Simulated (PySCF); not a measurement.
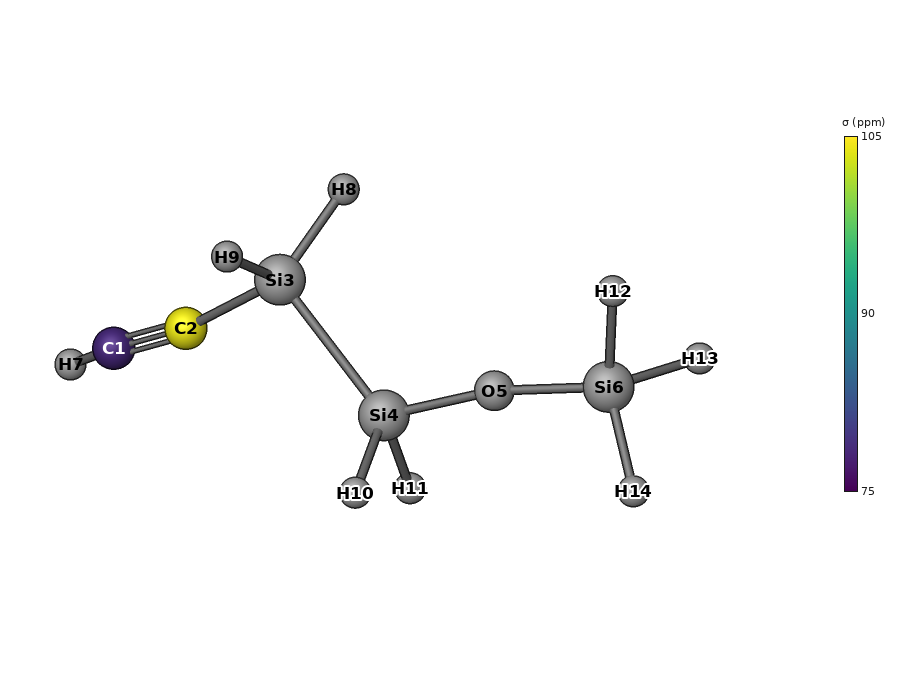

Atoms are coloured by their isotropic NMR shieldings (C only, the others grey). Geometry: a frame of a GFN2-xTB molecular-dynamics simulation, not a minimum. Method: GIAO PBE0/pcSseg-1 NMR shielding, non-relativistic, gas phase (PySCF 2.14.0).

Give the isotropic NMR shieldings of the C atoms atom by atom.

```json
{"atom": "C1", "σ (ppm)": "78.6"}
{"atom": "C2", "σ (ppm)": "104.0"}
```

Timing: the PBE0/pcSseg-1 NMR shielding run behind this (14 atoms in its input) took 45 s on one thread (processor not recorded).
